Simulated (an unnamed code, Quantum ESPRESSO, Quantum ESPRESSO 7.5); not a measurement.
# H-BN-H chair, 1 layer in an electric field

Wanted: polarisability and gap of H-BN-H chair, 1 layer against a perpendicular field.

Method: plane-wave DFT, vdW-DF-cx, GBRV ultrasoft pseudopotentials made under PBE (geometry and cross-check by the unnamed code with PAW datasets; geometry under PBE), in Quantum ESPRESSO 7.5.

## Step 1: The starting structure

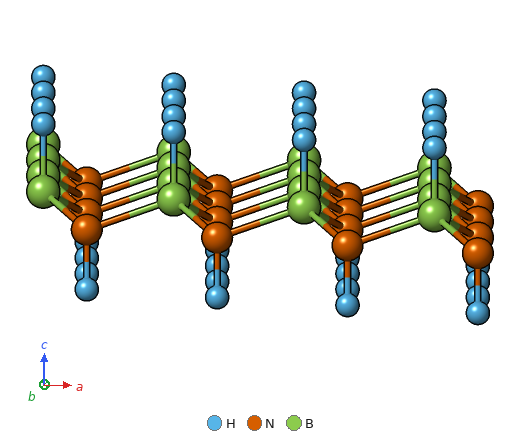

The cell as given, nearly edge on (hydrogen blue, nitrogen orange, boron green). 4×4×1 cells are drawn.

The cell holds 4 atoms: 2 H, 1 N and 1 B. Cell: a = 2.557 Å, b = 2.557 Å, c = 19.687 Å, α = 90.0°, β = 90.0°, γ = 120.0°. Vacuum lies along c.

This sheet is a model structure: its symmetry is held, and its stability is not tested here.

## Step 2: Geometry from the unnamed code

The geometry comes first, from a plane-wave PAW code, so that the later runs on this slab share one structure.

Input file input.yaml:

```yaml
crystal:
  lattice:
    - [2.5575, 0.0, 0.0]
    - [-1.27875, 2.2148599702, 0.0]
    - [0.0, 0.0, 19.6866666667]
  atoms:
    - { symbol: H, position: [0.6666666667, 0.3333333333, 0.4317643075] }
    - { symbol: "N", position: [0.6666666667, 0.3333333333, 0.4835760244] }
    - { symbol: B, position: [0.3333333333, 0.6666666667, 0.5098205215] }
    - { symbol: H, position: [0.3333333333, 0.6666666667, 0.5682356925] }
kpoints:
  mp_grid: { grid: [12, 12, 1] }
hamiltonian:
  xc: pbe
scf:
  occupations: { method: fermi_dirac, width: 0.05 }
  convergence: { dr2_threshold: 1.0e-08 }
efield:
  axis: 3
  dipole_correction: true
  ramp_position: 0.97
  ramp_width: 0.04
relax:
  f_tol: 0.01
  cell: { fix: [c, alpha, beta] }
output:
  write_potential: true
  write_density: true
  volumetric_format: npy
```

Started as:

```sh
dft run input.yaml --threads 4 --pin off --max-ram 8192MiB --backend cpu --events-out ev --progress --plain --runs-dir out
```

Numbers of over 12 decimals in the logs are rounded to 6 here.

What it wrote:

```text
Warning: relax.cell: scf.convergence.dr2_threshold = 1e-8 eV is looser than the 4e-10 eV advised for a relaxation that steers and ends on the stress (1e-10 eV for each atom of the cell: 4). What an SCF threshold leaves in a stress goes as its square root, and in the free energy as the threshold itself, and one threshold admits the most on a small cell: [figures from the program's tests cut] Set scf.convergence.dr2_threshold to 4e-10 eV or tighter. The threshold is an SCF's pass mark: one that does not reach it within its budget of iterations ends unconverged, or closes short of it on a stop that the run arms, and scf.convergence.dr2_threshold's page says what that costs each kind of run
Engine: dft, aarch64-unknown-linux-gnu
Pseudopotentials: kind: paw
Pseudopotential: H, paw, valence charge 1, recommended cutoff 420 eV (normal), H.paw
Pseudopotential: N, paw, valence charge 5, recommended cutoff 420 eV (normal), N.paw
Pseudopotential: B, paw, valence charge 3, recommended cutoff 420 eV (normal), B.paw
Functional definition: PBE
  parameter kappa = 0.804
  parameter beta = 0.066725
  exchange = pbe_x(kappa = kappa, mu = beta*pi^2/3)
  correlation = pbe_c(beta = beta)
Crystal: 4 atoms, lattice volume = 111.515 Å³
Basis set: ecut = 420 eV, 2243 PW (Γ), exchange–correlation on 36×36×270 points (8 copies of the dense FFT grid, shifted against one another)
Bands: 9, of which v1, the nominal top of the filled ones, is band 5 counted from 1 (4 counted from 0)
Symmetry: 6 space group operations
Space group: P3m1 (ITA 156), of the structure as read, at distance tolerance 4.8e-5 Å
k-points: 19 of 144 (time reversal used)
Non-local potential: H, projectors of the file, l = 0: 2, l = 1: 1
Non-local potential: N, projectors of the file, l = 0: 2, l = 1: 2, l = 2: 1
Non-local potential: B, projectors of the file, l = 0: 2, l = 1: 2, l = 2: 1
PAW form: soft (Blöchl's): semilocal exchange-correlation on the pseudo side does not see the compensation charge
PAW one-centre angular grid: H, 110 points (default); XC on 64 Gauss nodes
PAW one-centre angular grid: N, 110 points (default); XC on 64 Gauss nodes
PAW one-centre angular grid: B, 110 points (default); XC on 64 Gauss nodes
Initial density: superposition of atomic densities (neutral atoms: chi_scale 0, normalization atom), corrected by the library's trained network
Initial wavefunctions: pseudopotential atomic-orbital guess
Functional: x = pbe(κ = 0.804, μ = 0.219515), c = pbe(β = 0.066725)
SCF iter   1: F=—  HF=-573.702540 eV  |F-HF|=—  |Δ(HF+E_count)|=         —  Δρ=5.85e-3  dr2=2.83e-2  ethr=1.77e-3  p=-0.116 e·Å  D=-1.88e-1 V/Å  ΔV_dip=3.70 eV  dr2_dipole=5.00e-5  V_vac-E_F(+/−)=6.46/2.77 eV  ⟨swp⟩=6.1  Hψ=1350  notcnv=0
efield: sawtooth ramp at fractional position 0.9700 (set: `efield.ramp_position`, or a place that a band, a saddle search or an elastic batch's reference lends), width 0.0400; the density the first Hamiltonian is built on has a dipole p = -0.116 e·Å; the dipole correction subtracts the counter field D = -1.88e-1 V/Å, which shifts the + side's vacuum level by +3.70 eV against the − side's; the planar-averaged density in the ramp window peaks in size at 4.5e-5 e/Å³
preconditioner: auto → none  [insulator: Δε(μ)=2.747 eV  Ē_g=14.568 eV  σ=0.050 eV  W_gap=1.00  n_scr=10 (ndim 8)  ℏωp=11.1 eV  f_vac=0.704  D(μ)=0.00/eV (n_scr^D=0)  ε∞_Penn≈1.6]
SCF iter   2: F=—  HF=-573.701489 eV  |F-HF|=—  |Δ(HF+E_count)|=   1.05e-3  Δρ=2.08e-3  dr2=5.87e-3  ethr=2.83e-4  p=-0.120 e·Å  D=-1.94e-1 V/Å  ΔV_dip=3.82 eV  dr2_dipole=1.24e-3  V_vac-E_F(+/−)=6.45/2.63 eV  ⟨swp⟩=2.6  Hψ=478  notcnv=0
SCF iter   3: F=—  HF=-573.701868 eV  |F-HF|=—  |Δ(HF+E_count)|=   3.79e-4  Δρ=1.60e-3  dr2=4.54e-3  ethr=5.87e-5  p=-0.140 e·Å  D=-2.28e-1 V/Å  ΔV_dip=4.48 eV  dr2_dipole=4.19e-4  V_vac-E_F(+/−)=6.76/2.28 eV  ⟨swp⟩=3.0  Hψ=338  notcnv=0
SCF iter   4: F=—  HF=-573.701043 eV  |F-HF|=—  |Δ(HF+E_count)|=   8.25e-4  Δρ=2.83e-4  dr2=1.97e-4  ethr=4.54e-5  p=-0.136 e·Å  D=-2.21e-1 V/Å  ΔV_dip=4.35 eV  dr2_dipole=4.29e-5  V_vac-E_F(+/−)=6.61/2.27 eV  ⟨swp⟩=2.1  Hψ=324  notcnv=0
SCF iter   5: F=—  HF=-573.701017 eV  |F-HF|=—  |Δ(HF+E_count)|=   2.65e-5  Δρ=1.15e-4  dr2=9.01e-6  ethr=1.97e-6  p=-0.139 e·Å  D=-2.25e-1 V/Å  ΔV_dip=4.43 eV  dr2_dipole=2.67e-8  V_vac-E_F(+/−)=6.67/2.24 eV  ⟨swp⟩=2.3  Hψ=300  notcnv=0
SCF iter   6: F=—  HF=-573.701046 eV  |F-HF|=—  |Δ(HF+E_count)|=   2.94e-5  Δρ=2.29e-5  dr2=2.92e-7  ethr=9.01e-8  p=-0.139 e·Å  D=-2.25e-1 V/Å  ΔV_dip=4.44 eV  dr2_dipole=7.91e-9  V_vac-E_F(+/−)=6.68/2.24 eV  ⟨swp⟩=2.4  Hψ=302  notcnv=0
SCF iter   7: F=—  HF=-573.701047 eV  |F-HF|=—  |Δ(HF+E_count)|=   4.53e-7  Δρ=7.30e-6  dr2=2.33e-8  ethr=2.92e-9  p=-0.139 e·Å  D=-2.25e-1 V/Å  ΔV_dip=4.44 eV  dr2_dipole=4.12e-13  V_vac-E_F(+/−)=6.68/2.24 eV  ⟨swp⟩=2.3  Hψ=261  notcnv=0
SCF iter   8: F=-573.701047 eV  HF=-573.701047 eV  |F-HF|=5.87e-10  |Δ(HF+E_count)|=   1.18e-7  Δρ=1.06e-6  dr2=1.33e-9  ethr=1.00e-10  p=-0.139 e·Å  D=-2.25e-1 V/Å  ΔV_dip=4.44 eV  dr2_dipole=4.09e-11  V_vac-E_F(+/−)=6.68/2.24 eV  ⟨swp⟩=9.3  Hψ=982  notcnv=0
SCF 1 converged in 8 iterations: F = -573.701047 eV  dr2 = 1.33e-9
  greatest PAW one-centre occupation: 0.795 electrons in one spin orbital (limit 2), on the N atom at site 1 (counted from 0), in its partial waves of l = 0
relax step   1: F+E_penalty+E_count = -573.70104675 eV  Δ(F+E_penalty+E_count) = +0.000e0 eV  max|allowed force component| = 1.250e0 eV/Å  Δτ_max = 0.0000 Å  P = +2.073 GPa  Ω = 111.515 Å³  fix = [c, alpha, beta]  reactions: c +3.078 GPa  (8 SCF iters, accepted)
Crystal: 4 atoms, lattice volume = 113.256 Å³
Basis set: ecut = 420 eV, 2279 PW (Γ), exchange–correlation on 36×36×270 points (8 copies of the dense FFT grid, shifted against one another)
Initial density: handed on by an earlier stage of this run
Initial wavefunctions: those handed on with the density
iter 1 solved again at ethr=1.55e-4 eV; its pass at ethr=3.10e-3 eV (dr2=1.55e-2 eV) is discarded
SCF iter   1: F=—  HF=-573.744560 eV  |F-HF|=—  |Δ(HF+E_count)|=         —  Δρ=3.58e-3  dr2=1.54e-2  ethr=1.55e-4  p=-0.141 e·Å  D=-2.25e-1 V/Å  ΔV_dip=4.44 eV  dr2_dipole=9.18e-5  V_vac-E_F(+/−)=6.61/2.18 eV  ⟨swp⟩=1.1  Hψ=1505  notcnv=0
[...]
SCF iter   7: F=-573.745469 eV  HF=-573.745469 eV  |F-HF|=2.09e-10  |Δ(HF+E_count)|=   1.07e-7  Δρ=2.13e-6  dr2=2.91e-9  ethr=1.00e-10  p=-0.142 e·Å  D=-2.25e-1 V/Å  ΔV_dip=4.43 eV  dr2_dipole=5.92e-11  V_vac-E_F(+/−)=6.76/2.33 eV  ⟨swp⟩=7.1  Hψ=1053  notcnv=0
SCF 3 converged in 7 iterations: F = -573.745469 eV  dr2 = 2.91e-9
  greatest PAW one-centre occupation: 0.792 electrons in one spin orbital (limit 2), on the N atom at site 1 (counted from 0), in its partial waves of l = 0
relax step   3: F+E_penalty+E_count = -573.74546864 eV  Δ(F+E_penalty+E_count) = -5.360e-3 eV  max|allowed force component| = 3.241e-2 eV/Å  Δτ_max = 0.0143 Å  P = +0.060 GPa  Ω = 114.332 Å³  energy of the carried Pulay correction = -2.683e-3 eV  fix = [c, alpha, beta]  reactions: c +0.034 GPa  (7 SCF iters, accepted)
[...]
relax step   4: F+E_penalty+E_count = -573.74537662 eV  Δ(F+E_penalty+E_count) = +9.202e-5 eV  max|allowed force component| = 8.000e-3 eV/Å  Δτ_max = 0.0007 Å  P = +0.000 GPa  Ω = 114.493 Å³  energy of the carried Pulay correction = -2.834e-3 eV  fix = [c, alpha, beta]  reactions: c +0.005 GPa  (6 SCF iters, accepted)
[...]
relax step   5: F+E_penalty+E_count = -573.74874848 eV  Δ(F+E_penalty+E_count) = -3.372e-3 eV  max|allowed force component| = 9.824e-3 eV/Å  Δτ_max = 0.0000 Å  P = +0.038 GPa  Ω = 114.493 Å³  fix = [c, alpha, beta]  reactions: c +0.007 GPa  stress off target by 5.37e-2 GPa on what of the cell is left free  SCF on the basis re-selected at this cell (its energy is not comparable with the rows above)  (7 SCF iters)
[...]
relax step   6: F+E_penalty+E_count = -573.74866633 eV  Δ(F+E_penalty+E_count) = +8.215e-5 eV  max|allowed force component| = 2.066e-3 eV/Å  Δτ_max = 0.0002 Å  P = +0.001 GPa  Ω = 114.595 Å³  energy of the carried Pulay correction = -1.013e-4 eV  fix = [c, alpha, beta]  reactions: c -0.003 GPa  (5 SCF iters, accepted)
iter 1 solved again at ethr=2.85e-7 eV; its pass at ethr=3.10e-3 eV (dr2=2.85e-5 eV) is discarded
SCF iter   1: F=—  HF=-573.748750 eV  |F-HF|=—  |Δ(HF+E_count)|=         —  Δρ=4.88e-6  dr2=7.26e-9  ethr=2.85e-7  p=-0.142 e·Å  D=-2.25e-1 V/Å  ΔV_dip=4.43 eV  dr2_dipole=3.35e-13  V_vac-E_F(+/−)=6.76/2.34 eV  ⟨swp⟩=3.4  Hψ=1881  notcnv=0
efield: sawtooth ramp at fractional position 0.9700 (set: `efield.ramp_position`, or a place that a band, a saddle search or an elastic batch's reference lends), width 0.0400; the density the first Hamiltonian is built on has a dipole p = -0.142 e·Å; the dipole correction subtracts the counter field D = -2.25e-1 V/Å, which shifts the + side's vacuum level by +4.43 eV against the − side's; the planar-averaged density in the ramp window peaks in size at 4.0e-6 e/Å³
eigensolver tolerance schedule: the retry pair's looser diagonalisation over-reported the residual by 3917.37 of it (diagonalisation noise at 0.56 of the residual, at the tolerance the schedule requests for it); recorded, not acted on — ethr = c·dr2/N_el stays at c = 1.0e-1
preconditioner: auto → none  [insulator: Δε(μ)=2.881 eV  Ē_g=14.210 eV  σ=0.050 eV  W_gap=1.00  n_scr=10 (ndim 8)  ℏωp=11.0 eV  f_vac=0.728  D(μ)=0.00/eV (n_scr^D=0)  ε∞_Penn≈1.6]
SCF iter   2: F=—  HF=-573.748772 eV  |F-HF|=—  |Δ(HF+E_count)|=   2.13e-5  Δρ=2.28e-6  dr2=2.24e-9  ethr=7.26e-11  p=-0.142 e·Å  D=-2.25e-1 V/Å  ΔV_dip=4.43 eV  dr2_dipole=7.05e-12  V_vac-E_F(+/−)=6.76/2.34 eV  ⟨swp⟩=14.0  Hψ=1434  notcnv=0
SCF iter   3: F=-573.748772 eV  HF=-573.748772 eV  |F-HF|=3.50e-10  |Δ(HF+E_count)|=   1.42e-9  Δρ=1.11e-6  dr2=4.52e-10  ethr=2.24e-11  p=-0.142 e·Å  D=-2.25e-1 V/Å  ΔV_dip=4.43 eV  dr2_dipole=7.12e-12  V_vac-E_F(+/−)=6.76/2.34 eV  ⟨swp⟩=6.3  Hψ=947  notcnv=0
SCF 7 converged in 3 iterations: F = -573.748772 eV  dr2 = 4.52e-10
relax step   7: F+E_penalty+E_count = -573.74877176 eV  Δ(F+E_penalty+E_count) = -1.054e-4 eV  max|allowed force component| = 2.151e-3 eV/Å  Δτ_max = 0.0000 Å  P = +0.002 GPa  Ω = 114.595 Å³  fix = [c, alpha, beta]  reactions: c -0.003 GPa  stress off target by 4.38e-3 GPa on what of the cell is left free  SCF on the basis re-selected at this cell (its energy is not comparable with the rows above)  (3 SCF iters)
basis re-selected at this cell: Δ(F+E_penalty+E_count) = -1.054e-4 eV, ΔP = +0.001 GPa vs the last step (what re-selecting the basis moved, of the pressure what is left beyond the Pulay correction that the steps carried, after the strain that the cell walked since its last selection, with what the two solves' SCF thresholds leave and, on support functions, any second-order correction that the steps lacked; it is no m [...]
WARN: The output density's exchange-correlation potential varies sharply where the density is thin. Do not read a vacuum level from v_tot or v_xc, or from such a field of the output density. On a cell that repeats whose density bears no net charge and no dipole along the vacuum's axis use v_es (v_loc + v_h of the components); under efield.dipole_correction with no amplitude use v_es + v_field, which holds any externa [...]
SCF converged after 3 iterations
Free energy (F): -573.748772 eV
Harris-Foulkes:  -573.748772 eV  (|F-HF|=3.50e-10)
Internal energy: -573.748772 eV  (E = F + TS)
E sigma→0 (E₀):  -573.748772 eV
Fermi energy:    -2.591174 eV
Dipole field:    D = -0.224819 V/Å  (p = -0.142376 e·Å, saw-weighted, corrected)
Work function:   Φ+ = 6.7612 eV   Φ− = 2.3353 eV
Levels:          The Fermi level and band energies are counted from a zero that moves with the ramp; work functions are not
--- Per-component energies (eV) ---
  E_band       = -101.570534
  E_kinetic    = 211.019613
  E_local      = -4095.532761  (includes V_loc(G=0)·N_el)
  E_nonlocal   = 60.270012
  E_hartree    = 1942.205982
  E_xc         = -110.616259
  E_vxc        = -138.226230  (∫ρ·V_xc dr)
  E_paw        = -207.486214  (= ΣΔE_a)
  E_vpaw       = -23.740630  (= ΣTr[D̂ρ^β])
  E_aug_tail   = -0.002585  (compensation charges beyond the density's cutoff)
  E_efield     = 0.016004  (sawtooth field / dipole correction)
  E_vefield    = 0.230333  (∫n·V_field dr)
  E_ewald      = 1626.377436
  E_smearing   = -0.000000  (= −TS)
  E_closure    = -0.000000  (closes the sum)
  Σ components = -573.748772   (vs F -573.748772, Δ=0.00e0)
--- Forces (eV/Å), atoms counted from 1 ---
  atom   1  H      0.00000000    -0.00000000     0.00084058
  atom   2  N      0.00000000     0.00000000    -0.00118377
  atom   3  B      0.00000000     0.00000000     0.00214903
  atom   4  H     -0.00000000     0.00000000    -0.00181279
  max |Σ_I F_I| component: 6.94e-6 eV/Å
--- Stress (GPa, compression-positive) ---
        0.004379       0.000000       0.000000
       -0.000000       0.004379       0.000000
        0.000000       0.000000      -0.003439
  P = ⅓ Tr σ = 0.0018 GPa (0.018 kbar)
--- Band table (eV; the first three rows and the last of 19) ---
  k-point 0: bands = ["-21.5029", "-12.2296", "-5.6965", "-4.0456", "-4.0456", "-1.1646", "0.3288", "1.8488", "3.4372"]
  k-point 1: bands = ["-21.3766", "-12.1092", "-5.6121", "-4.6563", "-4.2519", "-0.9952", "0.5239", "2.0392", "3.6289"]
  k-point 2: bands = ["-21.0073", "-11.7647", "-6.1940", "-5.3098", "-4.7627", "-0.4973", "1.1079", "2.6063", "4.1786"]
  k-point 18: bands = ["-18.3355", "-10.5103", "-9.8864", "-9.0986", "-4.4724", "4.8308", "5.4347", "6.9083", "8.0783"]
--- Relaxed structure (5 steps of the walk, 5 accepted, 2 SCFs on fresh bases) ---
  F+E_penalty+E_count = -573.74877176 eV   max|allowed force component| = 2.151e-3 eV/Å   (the final SCF, on the basis selected at the relaxed cell)
  cell:  # Å, volume = 114.5950 Å³
    - [2.592575, 0, 0]
    - [-1.296288, 2.245236, 0]
    - [0, 0, 19.6866666667]
  atoms:
    - { symbol: H, position: [0.666667, 0.333333, 0.430616] }
    - { symbol: N, position: [0.666667, 0.333333, 0.483167] }
    - { symbol: B, position: [0.333333, 0.666667, 0.509373] }
    - { symbol: H, position: [0.333333, 0.666667, 0.570240] }
```

It took 5.2 s on 4 threads of Arm Neoverse V1, shared host; peak memory 0.38 GiB; 19 s of CPU time.

Relaxation path:

| step | energy less that of the first step (eV) | largest force component (eV/Å) | pressure (GPa) | volume (Å³) |
| --- | --- | --- | --- | --- |
| 1 | 0.0000 | 1.2501 | 2.07 | 111.52 |
| 2 | -0.0391 | 0.3965 | 0.80 | 113.26 |
| 3 | -0.0444 | 0.0324 | 0.06 | 114.33 |
| 4 | -0.0443 | 0.0080 | 0.00 | 114.49 |
| 5* | -0.0477 | 0.0098 | 0.04 | 114.49 |
| 6 | -0.0476 | 0.0021 | 0.00 | 114.59 |
| 7* | -0.0477 | 0.0022 | 0.00 | 114.59 |

Relaxation steps marked * repeat the geometry before them on a plane-wave basis chosen anew for their cell, so energy and pressure can jump there.

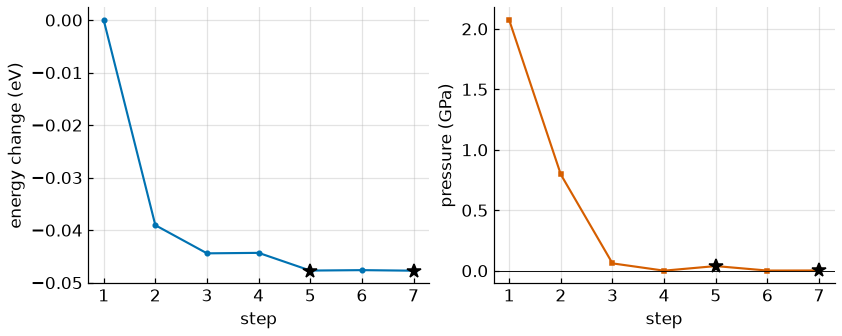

Energy and pressure along the relaxation. Stars mark steps on a basis chosen anew.

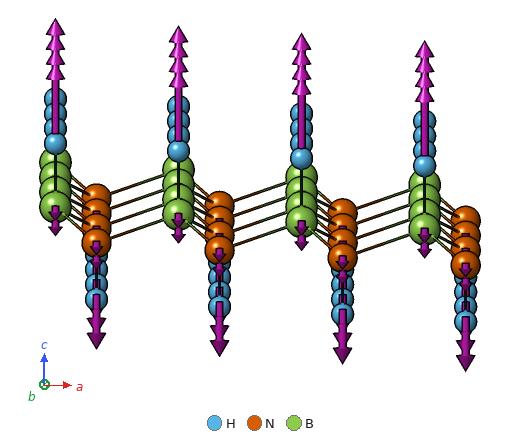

Displacements in the relaxation, exaggerated, measured against the changing cell; the longest in the cell stands for 0.04 Å. 4×4×1 cells are drawn.

| cell as run | before | after | change |
| --- | --- | --- | --- |
| a (Å) | 2.557 | 2.593 | +1.4 % |
| b (Å) | 2.557 | 2.593 | +1.4 % |

The atoms that moved most (Å, along periodic axes as changes of fractional coordinates times the final cell, across vacuum about the mean position):

| atom | dx | dy | dz | length |
| --- | --- | --- | --- | --- |
| H4 | 0.000 | 0.000 | 0.039 | 0.039 |
| H1 | 0.000 | 0.000 | -0.023 | 0.023 |
| B3 | 0.000 | 0.000 | -0.009 | 0.009 |
| N2 | 0.000 | 0.000 | -0.008 | 0.008 |

Final coordinates:

```xyz
4
Lattice="2.5926 0.0000 0.0000 -1.2963 2.2452 0.0000 0.0000 0.0000 19.6867" Properties=species:S:1:pos:R:3
H     1.2963    0.7484    8.4774
N     1.2963    0.7484    9.5119
B     0.0000    1.4968   10.0279
H     0.0000    1.4968   11.2261
```

Read from the output:

| Property | Result |
| --- | --- |
| free energy | -573.7488 eV |
| Fermi energy | -2.591 eV |
| gap by band count | 2.881 eV |
| symmetry operations | 6 |
| dipole along the normal | -0.1424 e·Å |
| vacuum level at the upper face over a Fermi level inside the gap | 6.761 eV |
| vacuum level at the lower face over a Fermi level inside the gap | 2.335 eV |

[end of part 1 of 6]

[Logs are printed without paths, hosts, clocks, repeated set-up lines and the standing remarks that a program may print on its own settings, such as how far it seeks lower states.]

[Hosts, paths, dates, database ids (printed as entryN), source tags and the programs' standing remarks are cut or masked in the printed files.]

[Maps of the electrostatic potential energy from the unnamed code leave out the sawtooth potential of an applied field or a dipole correction, so their vacuum need not be flat; planar profiles and work functions include it.]
